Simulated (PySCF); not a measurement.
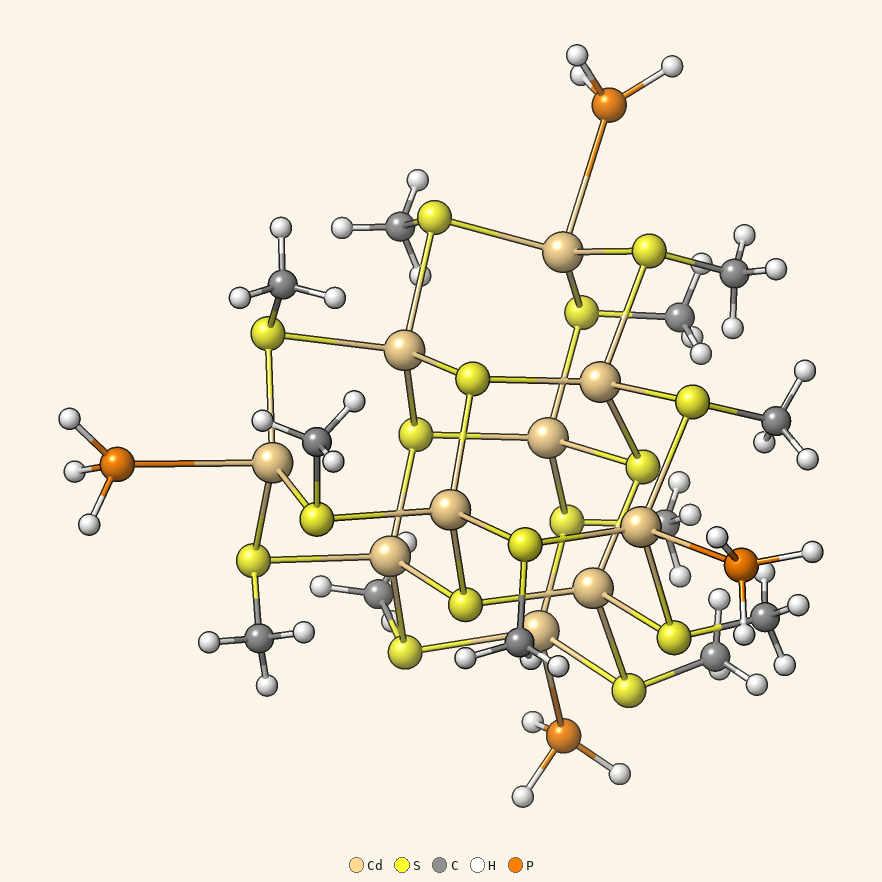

The computed structure is the end point of a GFN2-xTB optimisation. No frequency run is at hand to confirm it as a minimum. Level of theory: PBE/def2-SVP, gas phase, core potentials on Cd (PySCF 2.14.0). Excitations: vertical, linear response.

Predict the main results.

The species is C12H48Cd10P4S16.
- dipole moment: 4.53 D
- HOMO energy (Kohn–Sham orbital): −4.70 eV
- LUMO energy (Kohn–Sham orbital): −2.02 eV
- HOMO–LUMO gap: 2.68 eV
- mean static polarisability: 897.2 bohr³
- lowest vertical singlet excitation: 2.77 eV
- its oscillator strength: 0.030
- brightest of the 6 lowest singlets: 2.99 eV
- its oscillator strength: 0.04

The geometry is semi-empirical. Around Cd, P such bond lengths and angles can be off by a tenth of an ångström or more and by several degrees, and values that hang on the shape move with them.

Cost: the TDDFT PBE/def2-SVP run behind this (90 atoms in its input) took 5.4 min of wall time on 8 threads of Arm Neoverse N1, with a peak memory of 5.5 GiB. The host was shared with other jobs, which can slow a run.
